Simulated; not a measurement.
**C2H4BClF (charge +1): density, localisation and related maps**

The calculation's input:

```
crystal:
  periodic: [false, false, false]
  atoms:
    - symbol: C
      position_ang: [-0.139868, -0.153407, -1.383769]
    - symbol: C
      position_ang: [-0.414413, 0.483324, -0.023762]
    - symbol: B
      position_ang: [-0.817234, -1.509616, -1.063210]
    - symbol: Cl
      position_ang: [-1.337038, -1.060030, 0.727652]
    - symbol: F
      position_ang: [-1.092935, -2.660052, -1.553068]
    - symbol: H
      position_ang: [0.941317, -0.255928, -1.621771]
    - symbol: H
      position_ang: [-0.619422, 0.378819, -2.233996]
    - symbol: H
      position_ang: [0.439785, 0.639514, 0.659718]
    - symbol: H
      position_ang: [-1.165181, 1.292424, 0.030066]
basis:
  gaussian:
    orbitals: def2-TZVPD
total_charge: 1
hamiltonian:
  xc: pbe0
output:
  forces: true
  orbitals: {seedname: orbitals}
```

Launched as:

```sh
dft run input.yaml --threads 2 --pin off --max-ram 4350MiB --events-out events.jsonl --progress --plain --runs-dir runs
```

Geometry: PBE-D3(BJ)/def2-SVP.

Theory: isolated molecule in a Gaussian basis; Kohn-Sham density functional theory, functional PBE0.

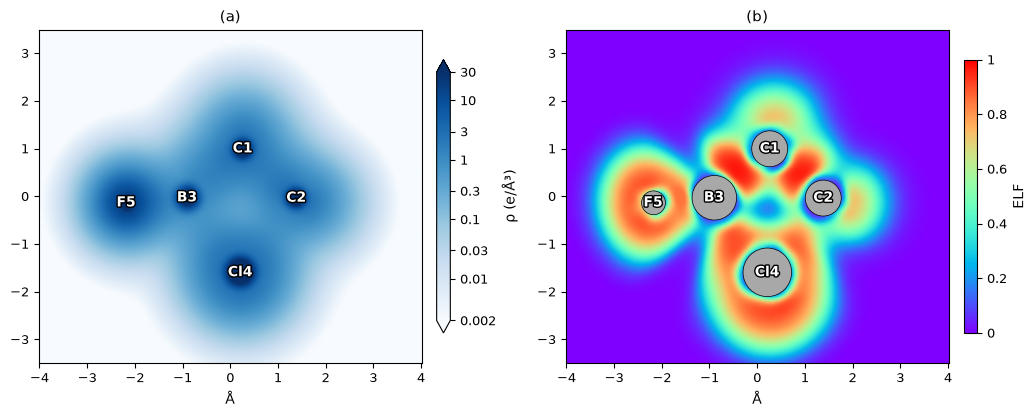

Figure 1. (a) total electron density; (b) ELF on the plane of atoms C1, B3 and F5. Grey discs cover the atomic cores in the ELF map.

What do the fields say about this system?

Answer. The section cuts through C, B, Cl and F sites.
B–F (1.28 Å): ρ is about 2.5 e/Å³ halfway; the ELF peaks at about 0.85 between the atoms: a polar covalent bond.
C–C (1.53 Å): ρ at the midpoint is about 1.7 e/Å³; the ELF peaks at about 0.95 between the atoms: a shared electron pair.
C–B (1.55 Å): ρ at the midpoint is about 1.5 e/Å³; the ELF peaks at about 0.95 between the atoms (a shared electron pair).
B–Cl (1.92 Å): the density is about 1 e/Å³ at the midpoint, with its minimum of 0.72 e/Å³ about 0.6 Å from B; the ELF peaks at about 0.90 between the atoms; a polar covalent bond.
C–Cl (1.95 Å): ρ at the midpoint is about 0.96 e/Å³, with its minimum of 0.84 e/Å³ about 0.8 Å from C; the ELF peaks at about 0.85 between the atoms; a shared electron pair.
The ELF also peaks beside Cl4 and F5, away from the bonds: lone-pair regions.

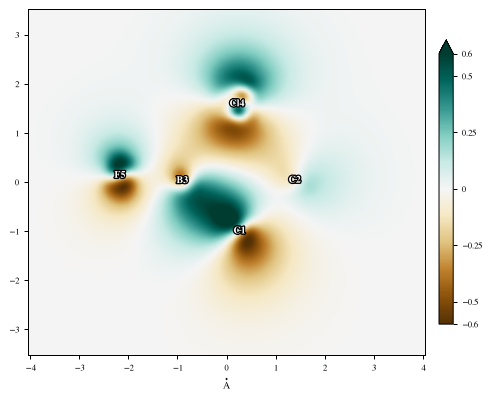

Figure 2. One frontier orbital on the plane of atoms C1, B3 and Cl4 (values in Å⁻³ᐟ²; the overall sign is arbitrary).

Which orbital is it: HOMO or LUMO?

Answer. The HOMO, at −15.71 eV. It lies mainly on Cl4 (about 30 %), C1 (about 30 %), B3 (about 15 %) and F5 (about 10 %).

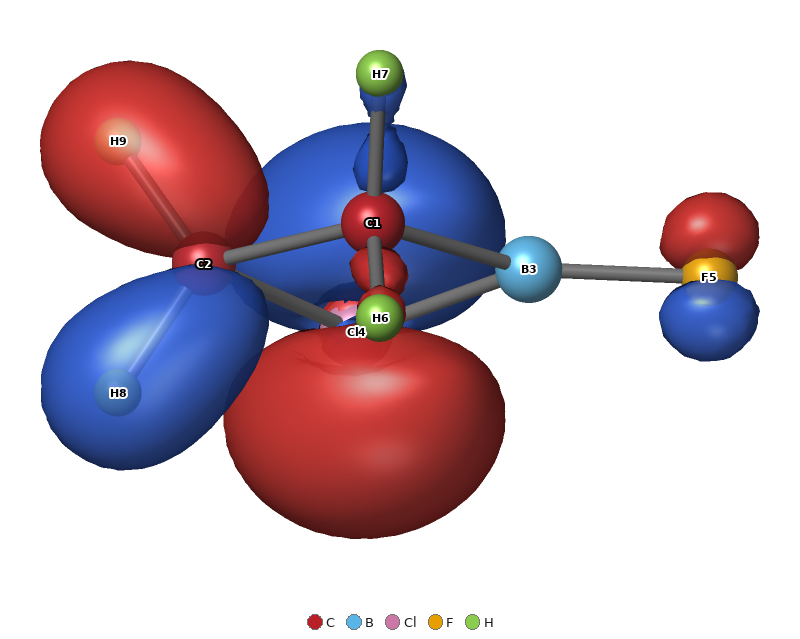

Figure 3. The HOMO−1 at ±0.15 Å⁻³ᐟ² (red and blue are the two phases), seen from one side.

What is the character of this orbital?

Answer. Its weight (Hirshfeld) is mainly on Cl4 (about 60 %), C2 (about 15 %), H8 (about 5 %) and H9 (about 5 %). Its energy is −15.92 eV.

Run time: the run behind this (9 atoms in its input) took 23 s of wall time on 2 threads of Intel Xeon at 2.5 GHz (Skylake/Cascade Lake). The host was shared, and the program was a development build.
